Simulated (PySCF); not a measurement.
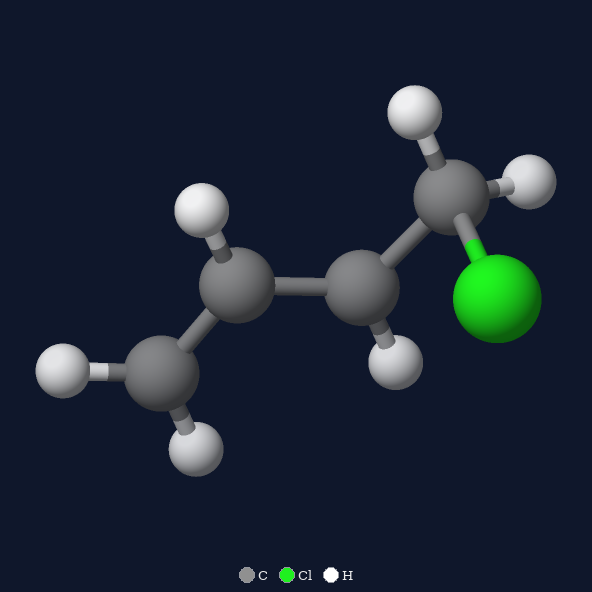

State: charge +1, singlet.

What is the molecular formula?

Answer. C₄H₆Cl⁺, 11 atoms: 4 carbon, 6 hydrogen and 1 chlorine.

Does it have rings?

Answer. It has no ring.

More results for the same structure follow; atom numbers are the same in all pictures, views and colours differ. Computed geometry: PBE0-D3(BJ)/def2-SVP optimisation. No frequency run is at hand to confirm it as a minimum.

### Geometry

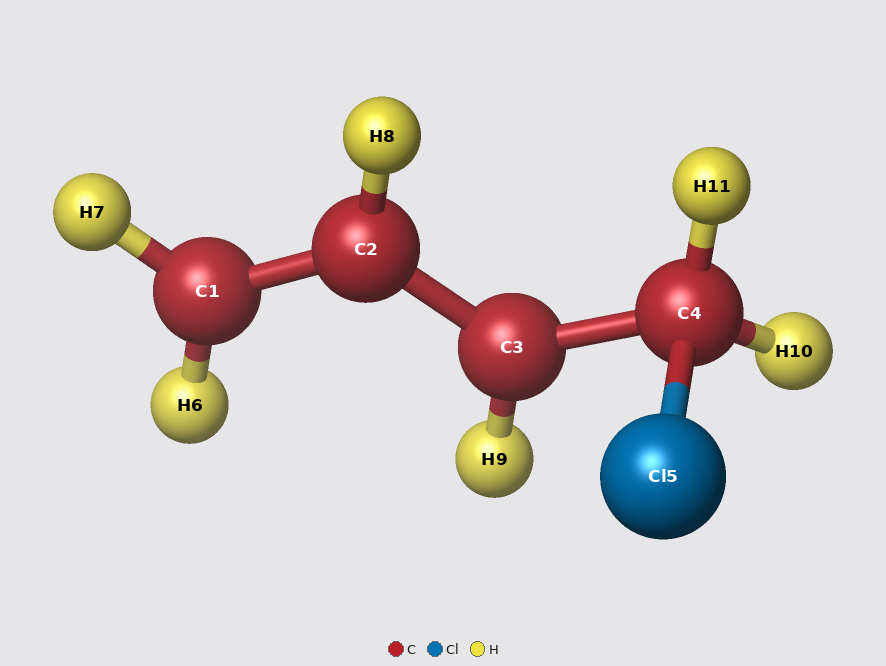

Numbered structure. No frequency run is at hand to confirm it as a minimum.

What are the angles C2–C1–H6, C2–C1–H7, C1–C2–C3, C1–C2–H8, C3–C2–H8, C2–C3–C4, C2–C3–H9, C4–C3–H9, C3–C4–Cl5, C3–C4–H10, C3–C4–H11, Cl5–C4–H10, Cl5–C4–H11?

```tsv
angle	degrees
C2–C1–H6	121.5
C2–C1–H7	121.3
C1–C2–C3	119.4
C1–C2–H8	121.0
C3–C2–H8	119.6
C2–C3–C4	124.3
C2–C3–H9	118.9
C4–C3–H9	116.7
C3–C4–Cl5	89.6
C3–C4–H10	115.9
C3–C4–H11	116.2
Cl5–C4–H10	109.4
Cl5–C4–H11	109.9
```

### Electronic properties

No frequency run is at hand to confirm it as a minimum. Properties computed with PBE0/6-311+G(2d,p), gas phase (PySCF 2.14.0).

What is the LUMO energy (Kohn–Sham orbital)?

Answer. −9.05 eV.

Estimate the HOMO energy (Kohn–Sham orbital).

Answer. −13.84 eV.

### NMR shielding

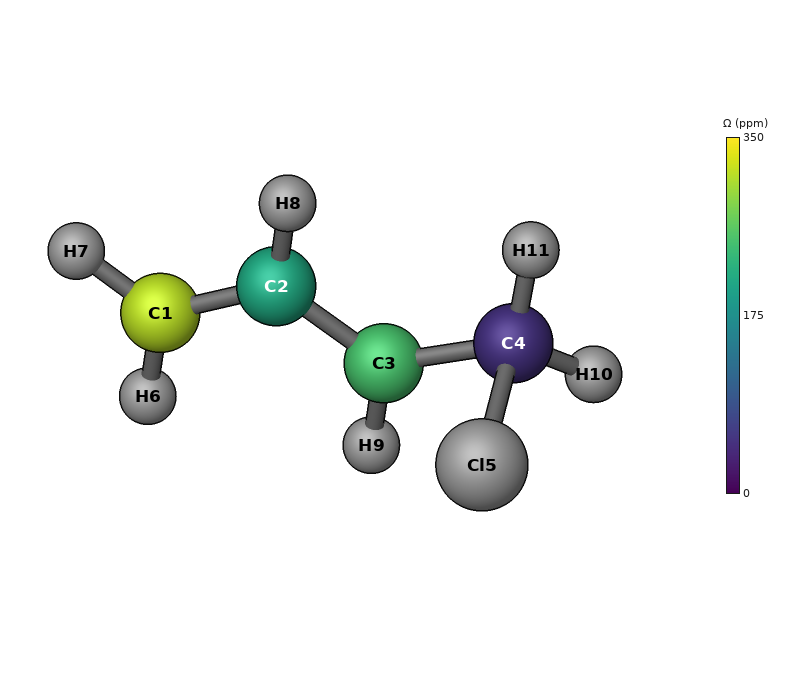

The C atoms are coloured by the span of their shielding tensor. No frequency run is at hand to confirm it as a minimum. Properties computed with GIAO B97-2/pcSseg-2 NMR shielding, non-relativistic, gas phase (PySCF 2.14.0). Principal shieldings σ11 ≤ σ22 ≤ σ33, span Ω = σ33 − σ11, skew κ = 3(σiso − σ22)/Ω.

Which C atom has the most anisotropic shielding?

Answer. C1, with a span of 313 ppm.

Give the shielding tensors of the C atoms.

| atom | σ11 | σ22 | σ33 | σiso | Ω | κ |
| --- | --- | --- | --- | --- | --- | --- |
| C1 | −157.2 | −79.6 | 156.1 | −26.9 | 313.3 | 0.50 |
| C2 | −56.6 | 22.2 | 156.3 | 40.6 | 212.9 | 0.26 |
| C3 | −109.8 | −50.3 | 139.7 | −6.8 | 249.5 | 0.52 |
| C4 | 109.3 | 119.2 | 161.2 | 129.9 | 51.9 | 0.62 |

Shieldings and span in ppm.

### Charges

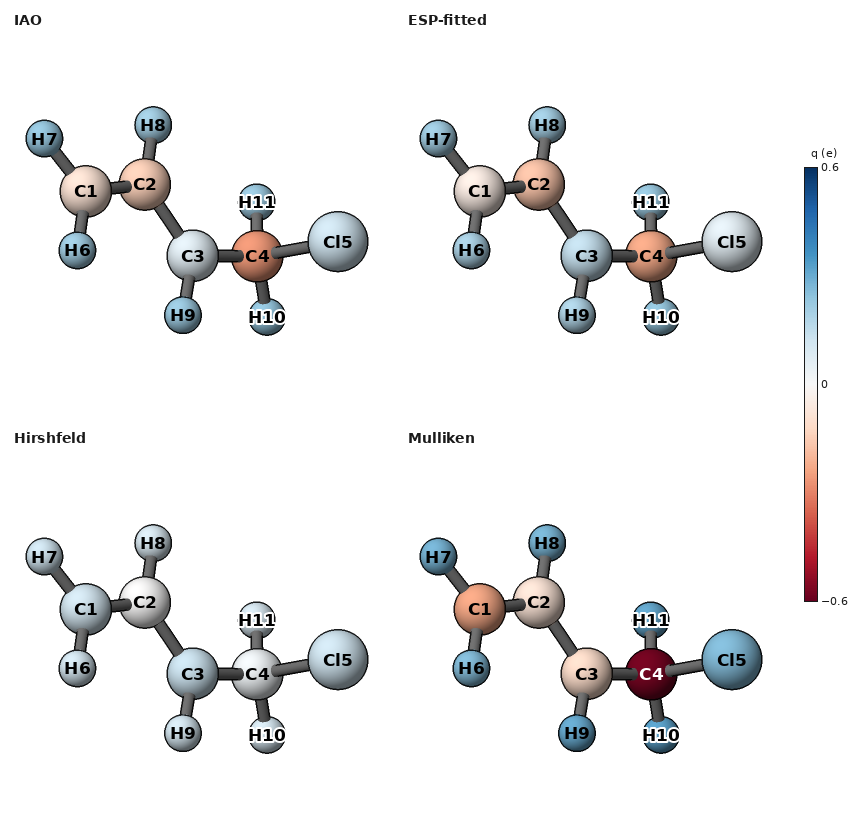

Atomic charges of one calculation by 4 schemes, on one colour scale. No frequency run is at hand to confirm it as a minimum. Level of theory: PBE0/6-31G (PySCF 2.14.0).

Which scheme gives the most polar picture (largest mean size of the charges)?

Answer. The Mulliken charges are the largest in size here, and the Hirshfeld charges the smallest.

On which atom do the schemes disagree most?

Answer. On C4 (from −0.58 to 0.03 e).

List the charges (e), one line for each set of equivalent atoms.

```
atom    IAO  ESP-fitted  Hirshfeld  Mulliken
  C1  −0.09       −0.05       0.11     −0.23
  C2  −0.14       −0.17       0.00     −0.08
  C3   0.07        0.14       0.13     −0.11
  C4  −0.26       −0.23       0.03     −0.58
 Cl5   0.12        0.06       0.12      0.26
  H6   0.21        0.19       0.11      0.26
  H7   0.23        0.21       0.12      0.28
  H8   0.20        0.20       0.09      0.27
  H9   0.22        0.18       0.10      0.30
 H10   0.23        0.23       0.10      0.32
 H11   0.22        0.22       0.10      0.31
```

Mulliken values depend strongly on the basis set and can even reverse the polarity of a bond.

Wall-clock times with 11 atoms in the input: PBE0/6-31G NMR shielding, 6.9 s; PBE0/6-311+G(2d,p) NMR shielding, 24 s; PBE0-D3(BJ)/def2-SVP geometry optimisation, 44 s; B97-2/pcSseg-2 NMR shielding, 48 s. They ran on one thread (processor not recorded). The times give a sense of scale, and aren't a controlled comparison.
